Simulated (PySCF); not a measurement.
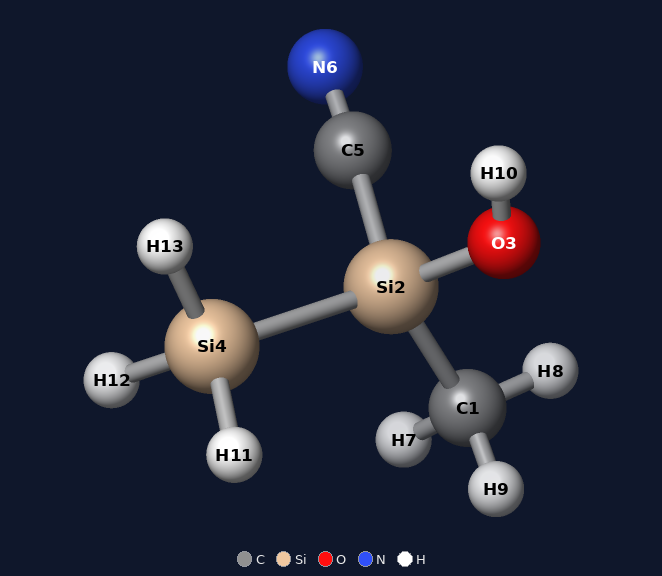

The geometry was computed by an optimisation with GFN2-xTB. No frequency run is at hand to confirm it as a minimum. Properties computed with B3LYP/pcJ-1 indirect spin-spin coupling, non-relativistic, gas phase (PySCF 2.14.0). Isotopes: 13C, 1H, 15N, 17O, 29Si.

Give the spin–spin coupling constants of these pairs, with the number of bonds between them: Si2/Si4, Si4/H12, C1/Si4, Si2/H8, Si2/H7, Si2/H13, Si2/H11, Si2/H10, Si4/C5, Si4/H8, Si4/H10.

| pair | bonds apart | J (Hz) |
| --- | --- | --- |
| Si2, Si4 | 1 | 109.7 |
| Si4, H12 | 1 | −205.4 |
| C1, Si4 | 2 | −9.5 |
| Si2, H8 | 2 | 8.7 |
| Si2, H7 | 2 | 0.8 |
| Si2, H13 | 2 | −6.3 |
| Si2, H11 | 2 | −11.1 |
| Si2, H10 | 2 | −1.4 |
| Si4, C5 | 2 | −15.1 |
| Si4, H8 | 3 | −7.6 |
| Si4, H10 | 3 | 1.3 |

The geometry is semi-empirical. Around Si such bond lengths and angles can be off by a tenth of an ångström or more and by several degrees, and values that hang on the shape move with them.

The B3LYP/pcJ-1 indirect spin-spin coupling run behind this (13 atoms in its input) took 98 s of wall time on one thread of Arm Neoverse N1, with a peak memory of 0.94 GiB. The host was shared with other jobs.
